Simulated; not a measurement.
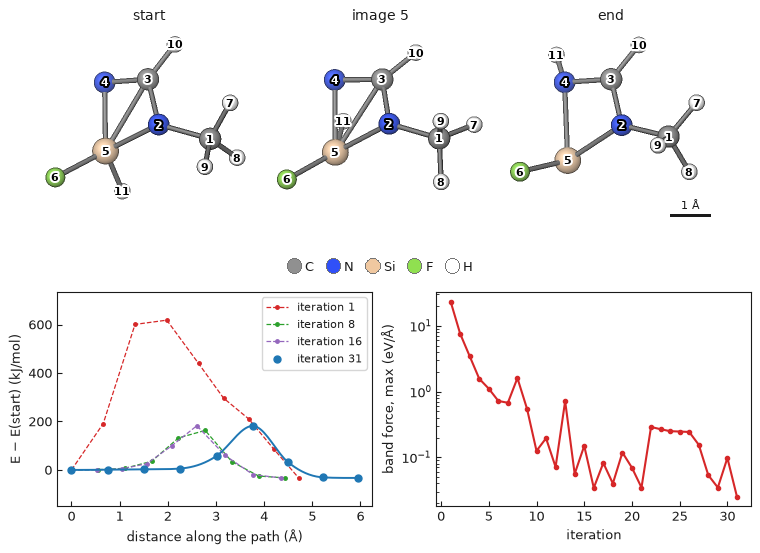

A search for the minimum-energy path of C2H5FN2Si by the nudged elastic band. Images are numbered from 0 (start) to 8 (end). The plot follows the band through its iterations. The picture is a ball-and-stick view, seen at a tilt.

All numbers below come from an electronic-structure code, RKS PBE-D4/cc-pVDZ. Settings: 7 movable images; climbing image; force threshold 0.05 eV/Å; iteration limit 60; starting path through a guess of the saddle point.

Question: How did the profile develop, and is the result final?

Answer: The result is final at these settings. The band converged in 31 iterations. The largest component of the band force went from 23 to 0.025 eV/Å. The climbing image converged on the top of the path. Its vibrational analysis gives one imaginary mode (1221i cm⁻¹), as a transition state must have. The first iteration put the highest image at 618.2 kJ/mol. Forward barrier 181.6 kJ/mol, backward barrier 214.6 kJ/mol, with image 5 at the top; the reaction energy is −32.9 kJ/mol.

The run took 7.6 min on 2 threads of Arm Neoverse V1, on a shared host, peak memory 0.17 GiB.
